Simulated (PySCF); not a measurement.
**SiHCl2 (SMILES Cl[SiH]Cl): UCISD/STO-3G**

Aim: the vertical ionisation energy of SiHCl2 at UCISD/STO-3G, from 2 runs. Input form: a Python script.

Program for the calculation: PySCF 2.14.0.

4 further runs of the same task are left out: 4 set aside as unsound or not needed.

## 1. The system as given

The species is SiHCl2 (4 atoms), meant as a doublet with charge 0. SMILES: `Cl[SiH]Cl`. Geometry: relaxed at PBE0-D4/def2-TZVP.

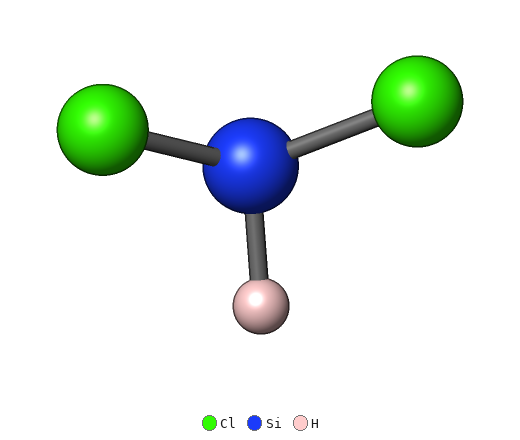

Viewed from a chosen angle; chlorine green, silicon blue, hydrogen pink.

## 2. The energy at UCISD/STO-3G

Input file run.py:

```python
# Cl[SiH]Cl
from pyscf import gto, ci

mol = gto.Mole()
mol.atom = 'Cl -1.646600 0.177800 0.889400; Si 0.187600 -0.414200 0.200000; Cl 0.250900 -0.281300 -1.841700; H 1.208200 0.517700 0.752400'
mol.verbose = 3
mol.max_memory = 1860
mol.charge = 0
mol.basis = 'sto-3g'
mol.spin = 1
mol.build()

myscf = mol.UHF()
myscf.conv_tol = 1e-10
myscf.kernel()
if not myscf.converged:
    myscf = myscf.newton().run(myscf.mo_coeff, myscf.mo_occ)

cisd = ci.CISD(myscf, frozen=15)
cisd.kernel()
e_tot = cisd.e_tot
print('E = %.10f Eh' % e_tot)
```

Started as:

```console
$ OMP_NUM_THREADS=1 python run.py
```

Output:

```text
converged SCF energy = -1195.40515167978  <S^2> = 0.75186906  2S+1 = 2.0018682
E(UCISD) = -1195.452861408024  E_corr = -0.04770972824898258
E = -1195.4528614080 Eh
```

Wall time 0.8 s (1 thread of Arm Neoverse V1, shared host); peak memory 0.12 GiB.

## 3. The singlet cation, same level

Input file input.py:

```python
from pyscf import gto, scf, ci

mol = gto.Mole()
mol.atom = 'Cl -1.646600 0.177800 0.889400; Si 0.187600 -0.414200 0.200000; Cl 0.250900 -0.281300 -1.841700; H 1.208200 0.517700 0.752400'
mol.basis = 'sto-3g'
mol.charge = 1
mol.max_memory = 1860
mol.spin = 0
mol.verbose = 3
mol.build()

mf = scf.RHF(mol)
mf.conv_tol = 1e-10
mf.kernel()
if not mf.converged:
    mf = mf.newton().run(mf.mo_coeff, mf.mo_occ)

cisd = ci.CISD(mf, frozen=15)
cisd.kernel()
e_final = cisd.e_tot
print('E(%s) = %.9f' % ('CISD', e_final))
```

Started as:

```console
$ OMP_NUM_THREADS=1 python input.py
```

Output:

```text
converged SCF energy = -1195.12242536153
E(RCISD) = -1195.2009599751  E_corr = -0.07853461356866309
E(CISD) = -1195.200959975
```

Run time: 0.66 s. Hardware: 1 thread of Arm Neoverse V1, shared host; peak memory 0.1 GiB.

## 4. Results

At UCISD/STO-3G, 15 core orbitals frozen:

| quantity | value |
| --- | --- |
| doublet SiHCl2: total energy | -1195.45286 Eh |
| doublet SiHCl2: dipole moment (Hartree–Fock density) | 3.21 D |
| doublet SiHCl2: HOMO energy (Hartree–Fock orbitals) (highest over α and β) | -8.19 eV |
| doublet SiHCl2: LUMO energy (Hartree–Fock orbitals) (lowest over α and β) | 3.44 eV |
| doublet SiHCl2: correlation energy (15 core orbitals frozen) | -47.7 mEh |
| doublet SiHCl2: ⟨S²⟩ of the reference determinant | 0.752 |
| singlet cation: total energy | -1195.20096 Eh |
| singlet cation: HOMO energy (Hartree–Fock orbitals) | -17.88 eV |
| singlet cation: LUMO energy (Hartree–Fock orbitals) | -6.91 eV |
| singlet cation: HOMO–LUMO gap (Hartree–Fock orbitals) | 10.97 eV |
| singlet cation: correlation energy (15 core orbitals frozen) | -78.5 mEh |
| vertical ionisation energy (to the singlet cation) | 6.855 eV |

The vertical ionisation energy comes to 6.85 eV (158 kcal/mol). Only the singlet of the ionised species was computed; a triplet could lie lower. In a minimal basis such a difference can be off by several eV, whatever the method.
